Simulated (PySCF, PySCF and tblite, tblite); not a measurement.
# tert-butyl vinyl ether (C₆H₁₂O): conformers and averaged spectra, part 2 of 2

PySCF and tblite. Atoms count from 0.

### Step 9. Couplings, conformer 1: B3LYP/pcSseg-1+pcJ-1

Job settings and geometry (Å):

```
{"job": {"xc": "B3LYP", "basis": {"default": "pcSseg-1", "H": "pcJ-1"}, "nuclei": ["H", "F", "P", "Si", "B"], "kind": "j"}, "charge": 0, "multiplicity": 1}
C      2.923833     0.023711     1.010418
C      1.747638     0.475298     0.568273
O      0.853826    -0.312820    -0.052721
C     -0.336995     0.266747    -0.606682
C     -1.061679    -0.921256    -1.220763
C     -1.185692     0.895299     0.495675
C      0.025532     1.285658    -1.683616
H      3.213880    -1.020198     0.873352
H      3.606481     0.701486     1.522691
H      1.460979     1.525339     0.708608
H     -0.428094    -1.396921    -1.983324
H     -1.285455    -1.669269    -0.446434
H     -2.004092    -0.604244    -1.690260
H     -0.688095     1.761302     0.957107
H     -2.144182     1.245329     0.084815
H     -1.393077     0.156414     1.283892
H      0.666226     0.819932    -2.446857
H     -0.883095     1.664395    -2.174499
H      0.563298     2.149114    -1.264629
```

Standard output:

```text
coarse grid: 15048 points
cycle   1  E = -310.8743533663  dE =  5.970e-01  |g| = 7.134e-01  |ddm| = 3.217e+00
cycle   2  E = -310.7879483741  dE =  8.640e-02  |g| = 9.820e-01  |ddm| = 1.363e+00
cycle   3  E = -310.9803952463  dE = -1.924e-01  |g| = 1.531e-01  |ddm| = 8.835e-01
cycle   4  E = -310.9845023549  dE = -4.107e-03  |g| = 4.281e-02  |ddm| = 1.220e-01
cycle   5  E = -310.9848007513  dE = -2.984e-04  |g| = 2.195e-02  |ddm| = 4.466e-02
cycle   6  E = -310.9849230543  dE = -1.223e-04  |g| = 3.348e-03  |ddm| = 1.960e-02
cycle   7  E = -310.9849255880  dE = -2.534e-06  |g| = 5.417e-04  |ddm| = 3.028e-03
final grid: 142920 points
cycle   8  E = -311.0538501337  dE = -5.525e-05  |g| = 7.564e-03  |ddm| = 2.802e-02
cycle   9  E = -311.0538400088  dE =  1.012e-05  |g| = 1.030e-02  |ddm| = 1.252e-02
cycle  10  E = -311.0538632278  dE = -2.322e-05  |g| = 1.492e-03  |ddm| = 7.469e-03
cycle  11  E = -311.0538636411  dE = -4.133e-07  |g| = 3.085e-04  |ddm| = 1.412e-03
cycle  12  E = -311.0538636565  dE = -1.536e-08  |g| = 1.710e-04  |ddm| = 4.186e-04
cycle  13  E = -311.0538636638  dE = -7.384e-09  |g| = 2.812e-05  |ddm| = 1.528e-04
cycle  14  E = -311.0538636640  dE = -1.620e-10  |g| = 9.818e-06  |ddm| = 2.548e-05
converged SCF energy = -311.0538636640

Indirect spin-spin couplings (Hz)
  i      j    bonds     total        FC       PSO       DSO        SD
  7 H    8 H    2     -0.246    -0.183     3.495    -3.558         -
  7 H    9 H    3     14.416    15.251     2.244    -3.078         -
  8 H    9 H    3      7.479     7.847    -0.038    -0.330         -
  8 H   12 H    6      0.194     0.371     0.874    -1.051         -
  8 H   14 H    6      0.185     0.354     0.813    -0.982         -
  9 H   10 H    5     -0.198     0.007     1.098    -1.302         -
  9 H   11 H    5     -0.195     0.001     1.035    -1.230         -
  9 H   12 H    5     -0.343    -0.163     1.041    -1.220         -
  9 H   14 H    5     -0.276    -0.184     0.653    -0.745         -
  9 H   17 H    5     -0.222    -0.123     0.647    -0.746         -
 10 H   11 H    2    -13.793   -13.730     2.111    -2.173         -
 10 H   12 H    2    -13.651   -13.574     2.217    -2.294         -
 10 H   13 H    4      4.476     4.743     1.613    -1.880         -
 10 H   14 H    4      0.343     0.576     1.313    -1.546         -
 10 H   15 H    4     -0.234    -0.009     1.292    -1.516         -
 10 H   17 H    4     -0.336    -0.219     0.345    -0.463         -
 10 H   18 H    4     -0.184     0.042     1.274    -1.499         -
 11 H   12 H    2    -13.644   -13.568     2.218    -2.295         -
 11 H   13 H    4     -0.159     0.067     1.282    -1.508         -
 11 H   14 H    4     -0.337    -0.223     0.320    -0.433         -
 11 H   16 H    4     -0.213     0.011     1.294    -1.518         -
 11 H   17 H    4      0.280     0.513     1.312    -1.545         -
 11 H   18 H    4      4.479     4.746     1.612    -1.879         -
 12 H   14 H    4      0.598     0.429    -1.163     1.333         -
 12 H   15 H    4     -0.298    -0.179     0.396    -0.515         -
 12 H   16 H    4     -0.302    -0.186     0.372    -0.488         -
 12 H   17 H    4      0.592     0.426    -1.147     1.313         -
 13 H   14 H    2    -14.869   -14.839     2.085    -2.115         -
 13 H   15 H    2    -13.099   -13.057     2.068    -2.110         -
 13 H   16 H    4     -0.224    -0.003     1.282    -1.503         -
 13 H   17 H    4     -0.278    -0.176     0.325    -0.427         -
 14 H   15 H    2    -14.366   -14.292     2.165    -2.239         -
 14 H   17 H    4      0.732     0.577    -1.082     1.237         -
 14 H   18 H    4     -0.283    -0.176     0.364    -0.471         -
 15 H   16 H    4      4.203     4.464     1.606    -1.868         -
 15 H   17 H    4      0.158     0.383     1.306    -1.531         -
 15 H   18 H    4     -0.244    -0.026     1.277    -1.495         -
 16 H   17 H    2    -14.309   -14.236     2.165    -2.238         -
 16 H   18 H    2    -13.265   -13.224     2.053    -2.093         -
 17 H   18 H    2    -14.686   -14.652     2.093    -2.128         -
```

Wall time 1.7 min (1 thread of Intel Xeon at 2.50GHz, shared host); peak memory 1.2 GiB.

Key values: HOMO -6.08 eV, LUMO 0.75 eV; dipole 2.04 D.

### Step 10. Couplings, conformer 2: B3LYP/pcSseg-1+pcJ-1

Job settings and geometry (Å):

```
{"job": {"xc": "B3LYP", "basis": {"default": "pcSseg-1", "H": "pcJ-1"}, "nuclei": ["H", "F", "P", "Si", "B"], "kind": "j"}, "charge": 0, "multiplicity": 1}
C      1.283982    -2.271910     0.026217
C      0.231786    -1.825806     0.724410
O     -0.561683    -0.758079     0.571010
C     -0.437420     0.217637    -0.477307
C     -1.581081     1.180331    -0.182529
C      0.894574     0.955090    -0.375179
C     -0.647338    -0.423546    -1.846364
H      1.698180    -1.786000    -0.855931
H      1.765810    -3.189952     0.365037
H     -0.104781    -2.389103     1.602962
H     -1.462809     1.611617     0.821960
H     -1.601617     1.997134    -0.918689
H     -2.543022     0.648245    -0.216708
H      1.015795     1.372610     0.635516
H      1.754374     0.305482    -0.580151
H      0.915297     1.785517    -1.096499
H      0.151624    -1.126617    -2.113412
H     -1.601992    -0.970200    -1.862819
H     -0.684650     0.358747    -2.618892
```

Standard output:

```text
coarse grid: 15048 points
cycle   1  E = -310.8759474254  dE =  5.957e-01  |g| = 6.962e-01  |ddm| = 3.207e+00
cycle   2  E = -310.8032449165  dE =  7.270e-02  |g| = 9.345e-01  |ddm| = 1.282e+00
cycle   3  E = -310.9756155301  dE = -1.724e-01  |g| = 1.649e-01  |ddm| = 8.464e-01
cycle   4  E = -310.9805386443  dE = -4.923e-03  |g| = 4.602e-02  |ddm| = 1.469e-01
cycle   5  E = -310.9809288854  dE = -3.902e-04  |g| = 2.064e-02  |ddm| = 4.948e-02
cycle   6  E = -310.9810346946  dE = -1.058e-04  |g| = 3.830e-03  |ddm| = 1.815e-02
cycle   7  E = -310.9810379659  dE = -3.271e-06  |g| = 4.760e-04  |ddm| = 2.982e-03
final grid: 142920 points
cycle   8  E = -311.0506130094  dE = -6.268e-05  |g| = 7.995e-03  |ddm| = 3.315e-02
cycle   9  E = -311.0506003509  dE =  1.266e-05  |g| = 1.122e-02  |ddm| = 1.332e-02
cycle  10  E = -311.0506272225  dE = -2.687e-05  |g| = 1.858e-03  |ddm| = 8.311e-03
cycle  11  E = -311.0506279013  dE = -6.788e-07  |g| = 3.644e-04  |ddm| = 1.850e-03
cycle  12  E = -311.0506279279  dE = -2.655e-08  |g| = 1.639e-04  |ddm| = 4.634e-04
cycle  13  E = -311.0506279345  dE = -6.613e-09  |g| = 2.962e-05  |ddm| = 1.399e-04
cycle  14  E = -311.0506279347  dE = -1.812e-10  |g| = 9.519e-06  |ddm| = 2.599e-05
converged SCF energy = -311.0506279347

Indirect spin-spin couplings (Hz)
  i      j    bonds     total        FC       PSO       DSO        SD
  7 H    8 H    2     -1.932    -1.951     3.219    -3.200         -
  7 H    9 H    3     16.710    17.475     2.285    -3.051         -
  7 H   10 H    6     -0.159     0.009     0.761    -0.929         -
  7 H   12 H    6     -0.159     0.009     0.757    -0.925         -
  7 H   13 H    6     -0.198    -0.115     0.258    -0.341         -
  7 H   14 H    6      0.166    -0.414    -2.878     3.458         -
  7 H   15 H    6      0.391     0.432     0.191    -0.232         -
  7 H   16 H    6      0.159    -0.426    -2.898     3.483         -
  7 H   17 H    6     -0.202    -0.120     0.253    -0.335         -
  7 H   18 H    6      0.410     0.451     0.197    -0.238         -
  8 H    9 H    3      9.356     9.682    -0.032    -0.295         -
  8 H   10 H    6     -0.155     0.036     0.827    -1.019         -
  8 H   12 H    6     -0.157     0.034     0.822    -1.014         -
  8 H   13 H    6     -0.197    -0.020     0.722    -0.898         -
  8 H   17 H    6     -0.196    -0.021     0.713    -0.887         -
  9 H   14 H    5     -0.173     0.072     0.913    -1.157         -
  9 H   15 H    5      0.197     0.462     1.366    -1.630         -
  9 H   16 H    5     -0.178     0.067     0.916    -1.162         -
  9 H   18 H    5      0.186     0.451     1.366    -1.631         -
 10 H   11 H    2    -13.603   -13.528     2.204    -2.279         -
 10 H   12 H    2    -13.614   -13.557     2.110    -2.168         -
 10 H   14 H    4     -0.171     0.051     1.259    -1.482         -
 10 H   15 H    4     -0.333    -0.222     0.293    -0.403         -
 10 H   16 H    4      4.617     4.885     1.602    -1.869         -
 10 H   17 H    4     -0.202     0.023     1.284    -1.508         -
 10 H   18 H    4      0.448     0.682     1.306    -1.540         -
 11 H   12 H    2    -13.588   -13.514     2.203    -2.278         -
 11 H   13 H    4     -0.300    -0.184     0.370    -0.486         -
 11 H   15 H    4      0.657     0.474    -1.239     1.422         -
 11 H   17 H    4     -0.300    -0.181     0.383    -0.501         -
 11 H   18 H    4      0.659     0.476    -1.236     1.419         -
 12 H   13 H    4     -0.195     0.030     1.289    -1.514         -
 12 H   14 H    4      4.595     4.862     1.601    -1.868         -
 12 H   15 H    4      0.422     0.656     1.301    -1.535         -
 12 H   18 H    4     -0.333    -0.225     0.276    -0.384         -
 13 H   14 H    2    -13.648   -13.614     2.002    -2.036         -
 13 H   15 H    2    -14.618   -14.558     2.128    -2.188         -
 13 H   16 H    4     -0.299    -0.072     1.258    -1.485         -
 13 H   17 H    4      4.055     4.315     1.587    -1.847         -
 14 H   15 H    2    -14.445   -14.419     2.091    -2.117         -
 14 H   17 H    4     -0.300    -0.073     1.257    -1.484         -
 14 H   18 H    4     -0.281    -0.174     0.333    -0.440         -
 15 H   16 H    4     -0.278    -0.173     0.327    -0.432         -
 15 H   18 H    4      0.550     0.393    -1.095     1.253         -
 16 H   17 H    2    -13.646   -13.612     1.998    -2.031         -
 16 H   18 H    2    -14.465   -14.439     2.087    -2.113         -
 17 H   18 H    2    -14.653   -14.594     2.126    -2.185         -
```

Run time: 1.8 min. Hardware: 1 thread of Intel Xeon at 2.50GHz, shared host; peak memory 1.2 GiB.

This run: HOMO -6.23 eV, LUMO 0.73 eV; dipole 1.16 D.

### Step 11. Boltzmann average: properties at PBE0/pcSseg-1 in chloroform

Job settings and geometry (Å):

```
{"job": {"study": "conf", "smiles": "C=COC(C)(C)C", "search": {"seed": 9869, "n_embed": 90, "ff_keep": 18, "window": 3.0, "nmax": 8, "temps": [180, 230, 298.15, 330, 400], "t_ref": 298.15, "order": 0.002, "geom": true}, "level": {"nmr": {"xc": "PBE0", "basis": "pcSseg-1", "solvent": "chloroform"}, "sp": {"xc": "B3LYP", "basis": "def2-TZVP", "solvent": "chloroform"}, "j": {"xc": "B3LYP", "basis": {"default": "pcSseg-1", "H": "pcJ-1"}, "nuclei": ["H", "F", "P", "Si", "B"], "top": 4}}, "kind": "conf"}, "charge": 0, "multiplicity": 1}
C      2.923833     0.023711     1.010418
C      1.747638     0.475298     0.568273
O      0.853826    -0.312820    -0.052721
C     -0.336995     0.266747    -0.606682
C     -1.061679    -0.921256    -1.220763
C     -1.185692     0.895299     0.495675
C      0.025532     1.285658    -1.683616
H      3.213880    -1.020198     0.873352
H      3.606481     0.701486     1.522691
H      1.460979     1.525339     0.708608
H     -0.428094    -1.396921    -1.983324
H     -1.285455    -1.669269    -0.446434
H     -2.004092    -0.604244    -1.690260
H     -0.688095     1.761302     0.957107
H     -2.144182     1.245329     0.084815
H     -1.393077     0.156414     1.283892
H      0.666226     0.819932    -2.446857
H     -0.883095     1.664395    -2.174499
H      0.563298     2.149114    -1.264629
```

Standard output:

```text
conformer  sym    E(xTB)   E(DFT)   G(298.15 K)  weight  dipole/D
    1     C1      0.000    0.000    0.000   0.9837    2.541
    2     Cs      0.783    2.083    2.431   0.0163    1.484

mean shielding (ppm) by class
class atoms           180 K      230 K   298.15 K      330 K      400 K
  0 C  0             94.222     94.221     94.219     94.218     94.216
  1 C  1             30.106     30.099     30.079     30.065     30.028
  2 O  2            167.469    167.426    167.303     167.22    167.001
  3 C  3            109.705    109.699    109.683    109.672    109.642
  4 C  4,5,6          156.0    156.004    156.016    156.023    156.043
  5 H  7             26.782     26.783     26.785     26.786      26.79
  6 H  8             27.049      27.05      27.05     27.051     27.052
  7 H  9             24.535     24.537     24.541     24.543      24.55
  8 H  10,11,12      30.028     30.028     30.026     30.024     30.021
```

It took 7.9 min on 1 thread of Intel Xeon at 2.50GHz, shared host. This counts the runs that the step sums up.

The search (ETKDG and KDG, MMFF94s, GFN2-xTB) embedded 90 structures, kept 2 distinct ones after the force field and 2 after xTB; 2 were carried on (window 3.0 kcal/mol at the search's own energies). Energies: B3LYP/def2-TZVP in chloroform with D3(BJ).

The conformers at 298 K:

| no. | group | mirror pair | ΔE xTB | ΔE DFT | ΔG | weight (%) | μ (D) | C0–C1–O2–C3 (°) | C1–O2–C3–C4 (°) | A, B, C (GHz) |
| --- | --- | --- | --- | --- | --- | --- | --- | --- | --- | --- |
| 1 | C1 | no | 0.00 | 0.00 | 0.00 | 98.4 | 2.54 | -174 | 179 | 4.32, 1.67, 1.64 |
| 2 | Cs | no | 0.78 | 2.08 | 2.43 | 1.6 | 1.48 | 0 | 179 | 4.06, 1.93, 1.85 |

Energies in kcal/mol. ΔG holds xTB vibrations and rotation, symmetry numbers and mirror pairs.

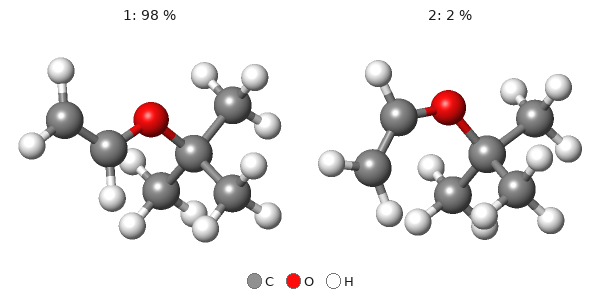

Conformers, most populated first.

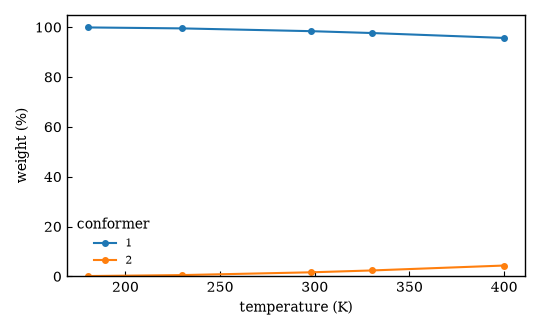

Weights against temperature.

How the weights hang on the way they are made:

| scheme | 1 | 2 | mean μ (D) |
| --- | --- | --- | --- |
| DFT free energy | 98 | 2 | 2.52 |
| DFT energy, symmetry counted | 97 | 3 | 2.51 |
| DFT energy alone | 97 | 3 | 2.51 |
| xTB energy, symmetry counted | 79 | 21 | 2.32 |
| xTB free energy | 87 | 13 | 2.40 |
| lowest conformer only | 100 | 0 | 2.54 |
| equal weights | 50 | 50 | 2.01 |
| conformers found from three starts alone | 100 | 0 | 2.54 |

Shifts against references run at the same level (17O H2O 341.0, 13C TMS 185.2, 1H TMS 31.25 ppm of shielding), by class of atoms, at 298 K:

| atoms | environment | no. 1 | no. 2 | average |
| --- | --- | --- | --- | --- |
| C1 | alkene carbon bearing oxygen | 155.1 | 156.9 | 155.1 |
| C0 | β carbon of an enol-ether or enamine type C=C | 90.9 | 91.1 | 90.9 |
| C3 | fully substituted sp3 carbon bonded to O | 75.5 | 77.0 | 75.5 |
| C4, C5, C6 | methyl carbon | 29.2 | 28.2 | 29.1 |
| H9 | hydrogen on an alkene carbon bearing oxygen | 6.71 | 6.36 | 6.71 |
| H7 | hydrogen on a β carbon of an enol-ether or enamine type C=C | 4.46 | 4.28 | 4.46 |
| H8 | hydrogen on a β carbon of an enol-ether or enamine type C=C | 4.20 | 4.14 | 4.20 |
| H10, H11, H12 and 6 more | hydrogen on a methyl carbon | 1.22 | 1.40 | 1.22 |
| O2 | ether oxygen | 173.5 | 184.6 | 173.7 |

Couplings (Hz, B3LYP/pcSseg-1+pcJ-1; one pair named for each class, the eight largest averages at most for each number of bonds), from conformers that hold 100 % of the weight:

| pair | bonds | no. 1 | no. 2 | average |
| --- | --- | --- | --- | --- |
| H10–H11 | 2 | -14.0 | -14.0 | -14.0 |
| H7–H9 | 3 | 14.4 | 16.7 | 14.4 |
| H8–H9 | 3 | 7.5 | 9.4 | 7.5 |

Effective distances for nuclear Overhauser effects, ⟨r⁻⁶⟩^(−1/6) as a mean over all pairs of two classes, so longer than the nearest pair where a class holds remote atoms (Å): H7···H8 1.88; H8···H9 2.44; H9···H10 2.78; H7···H9 3.10; H7···H10 4.53.

### Step 12. Results

The summary covers parts 1 to 2.

```
                                         quantity                                                value
                                       conformers  2; the first in weight is no. 1 (C1), 98 % at 298 K
                          root-mean-square dipole                                               2.53 D
averaged 13C shifts (PBE0/pcSseg-1 in chloroform)                          155.1, 90.9, 75.5, 29.1 ppm
 averaged 1H shifts (PBE0/pcSseg-1 in chloroform)                           6.71, 4.46, 4.20, 1.22 ppm
```

At 298 K conformer 1 holds 98 % of the ensemble (100 % at 180 K, 96 % at 400 K).
